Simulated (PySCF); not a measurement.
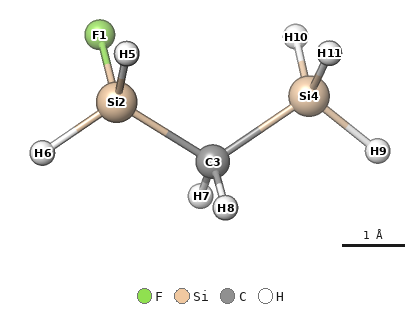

**Figure 1.** The input geometry (ball-and-stick view, seen at a tilt; atoms are numbered from 1 in the order of the input).

CH$_{7}$FSi$_{2}$: geometry relaxation

System: CH$_{7}$FSi$_{2}$, SMILES F[SiH2]C[SiH3].
Method: PBE0-D3(BJ)/def2-SVPD geometry optimisation, gas phase (PySCF 2.14.0).

## The input
```
{"job": {"xc": "PBE0", "basis": "def2-SVPD", "d3": "d3bj", "grid": 2, "kind": "geom"}, "charge": 0, "multiplicity": 1}
F     -0.673550     1.492614    -1.669447
Si    -1.154554     1.117576    -0.176445
C     -0.459203    -0.590623     0.236683
Si     1.434834    -0.746855     0.113197
H     -0.608922     2.177226     0.659672
H     -2.610330     1.140140    -0.255421
H     -0.910452    -1.327208    -0.429886
H     -0.771465    -0.866767     1.243764
H      1.813373    -2.120540     0.462978
H      1.881080    -0.454222    -1.247486
H      2.059188     0.178658     1.062391
```

The first line tells a small driver script what to run in PySCF; the rest is the geometry in Å.

Machine: 1 CPU thread, shared host.

Command:
```bash
OMP_NUM_THREADS=1 python <driver script> task.json out
```

## What the program printed
```
step   0  E = -720.53522450  max force = 0.021960
step   1  E = -720.53856389  max force = 0.003756
step   2  E = -720.53873257  max force = 0.000895
step   3  E = -720.53874625  max force = 0.000377
optimisation converged
```

## Trajectory as extended XYZ (Å, eV, eV/Å), 4 frames, from step=0 to step=3
```
11
Properties=species:S:1:pos:R:3:forces:R:3 step=0 energy=-19606.76214
F    -0.6735    1.4926   -1.6695    0.3965   0.2370  -1.1292
Si   -1.1545    1.1176   -0.1764    0.3033  -1.1232   0.3670
C    -0.4592   -0.5906    0.2367    0.2962   0.7621  -0.2178
Si    1.4348   -0.7469    0.1132   -0.9097  -0.0084   0.1364
H    -0.6089    2.1772    0.6597    0.1599   0.3973   0.5646
H    -2.6103    1.1401   -0.2554   -0.6424  -0.0065   0.1849
H    -0.9104   -1.3272   -0.4299   -0.1880  -0.2103  -0.3040
H    -0.7715   -0.8668    1.2438   -0.0814  -0.0731   0.4759
H     1.8134   -2.1205    0.4630    0.1892  -0.4688   0.1195
H     1.8811   -0.4542   -1.2475    0.2034   0.1376  -0.5128
H     2.0592    0.1787    1.0624    0.2731   0.3564   0.3155
11
Properties=species:S:1:pos:R:3:forces:R:3 step=1 energy=-19606.85300
F    -0.6428    1.4465   -1.7869   -0.0646  -0.0533   0.1932
Si   -1.1442    1.0860   -0.2576    0.0049  -0.0001   0.0889
C    -0.4804   -0.5849    0.2325    0.0188  -0.1028  -0.0881
Si    1.3992   -0.7675    0.1701    0.0226   0.0243  -0.0427
H    -0.6254    2.1470    0.6526    0.0274   0.0274  -0.0754
H    -2.6348    1.1124   -0.2622    0.0232   0.0019  -0.0755
H    -0.9362   -1.3496   -0.4215    0.0379   0.0248   0.0192
H    -0.8182   -0.8143    1.2598   -0.0142   0.0891  -0.0375
H     1.8010   -2.1560    0.5502   -0.0202   0.0134   0.0071
H     1.9013   -0.4793   -1.2056   -0.0016  -0.0157   0.0154
H     2.0403    0.1922    1.1210   -0.0342  -0.0091  -0.0046
11
Properties=species:S:1:pos:R:3:forces:R:3 step=2 energy=-19606.85759
F    -0.6458    1.4384   -1.7714   -0.0066  -0.0038   0.0186
Si   -1.1455    1.0824   -0.2453   -0.0065   0.0138   0.0218
C    -0.4783   -0.5885    0.2298    0.0026  -0.0460  -0.0396
Si    1.3999   -0.7663    0.1658    0.0135   0.0173  -0.0077
H    -0.6210    2.1552    0.6462    0.0131  -0.0018  -0.0105
H    -2.6347    1.1131   -0.2685   -0.0029  -0.0086  -0.0110
H    -0.9321   -1.3531   -0.4234   -0.0013   0.0164   0.0027
H    -0.8176   -0.8102    1.2567   -0.0003   0.0182   0.0134
H     1.7990   -2.1526    0.5531   -0.0038   0.0001   0.0068
H     1.9059   -0.4829   -1.2084   -0.0028  -0.0096   0.0031
H     2.0301    0.1972    1.1179   -0.0050   0.0039   0.0024
11
Properties=species:S:1:pos:R:3:forces:R:3 step=3 energy=-19606.85797
F    -0.6489    1.4386   -1.7692    0.0005   0.0042  -0.0097
Si   -1.1463    1.0811   -0.2434   -0.0048   0.0075   0.0086
C    -0.4778   -0.5903    0.2270    0.0004  -0.0194  -0.0139
Si    1.4007   -0.7648    0.1647    0.0022   0.0067   0.0046
H    -0.6172    2.1533    0.6458    0.0036  -0.0023   0.0005
H    -2.6356    1.1107   -0.2676   -0.0005  -0.0042   0.0008
H    -0.9328   -1.3543   -0.4253   -0.0050   0.0060   0.0001
H    -0.8163   -0.8085    1.2552    0.0035   0.0022   0.0071
H     1.7995   -2.1491    0.5595    0.0018   0.0011   0.0054
H     1.9085   -0.4877   -1.2097   -0.0005  -0.0055  -0.0016
H     2.0260    0.2036    1.1152   -0.0011   0.0036  -0.0018
```

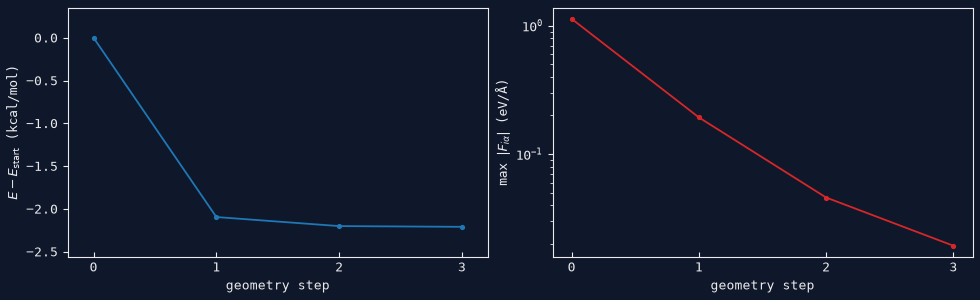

**Figure 2.** Progress of the relaxation, step by step (steps are counted from 0).

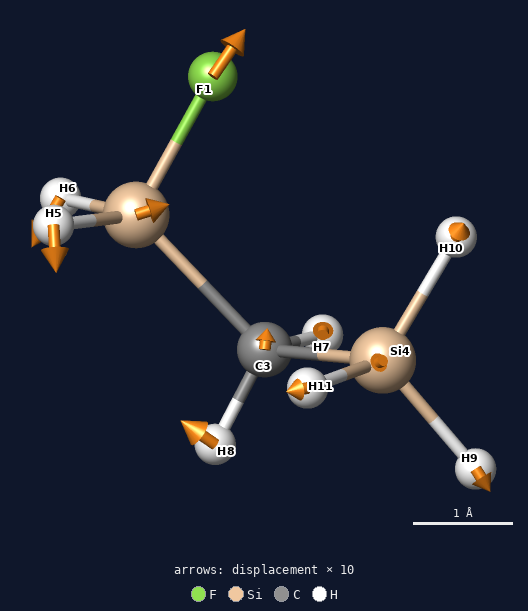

**Figure 3.** The starting structure with the displacements as orange arrows, magnified 10 times (ball-and-stick view, seen at a tilt). The two geometries are laid on each other by the best rigid fit. Over 3 geometry steps the energy falls by 2.21 kcal/mol. The largest force component goes from 1.1 to 0.019 eV/Å. The largest move after the best rigid fit is that of F1, 0.060 Å. By element the largest moves are F 0.060 Å, H 0.058 Å, Si 0.036 Å, C 0.022 Å. Among the contacts that change: Si2–H5 1.456 → 1.490 Å, F1–Si2 1.613 → 1.644 Å, Si2–C3 1.890 → 1.861 Å, Si4–H11 1.465 → 1.494 Å. Among the angles that change: H5–Si2–H6 113.2° → 110.5°, F1–Si2–H5 104.5° → 106.9°, F1–Si2–H6 104.1° → 106.4°. (Atoms are counted from 1 in the order of the input.)

## Key numbers

```csv
quantity,value
outcome,converged
total energy,−720.538746 hartree
dipole moment,2.11 D
point group,C1
wall time,59 s
peak memory,0.59 GiB
```

Hardware used: one thread of Arm Neoverse N1. The machine was shared with other jobs.
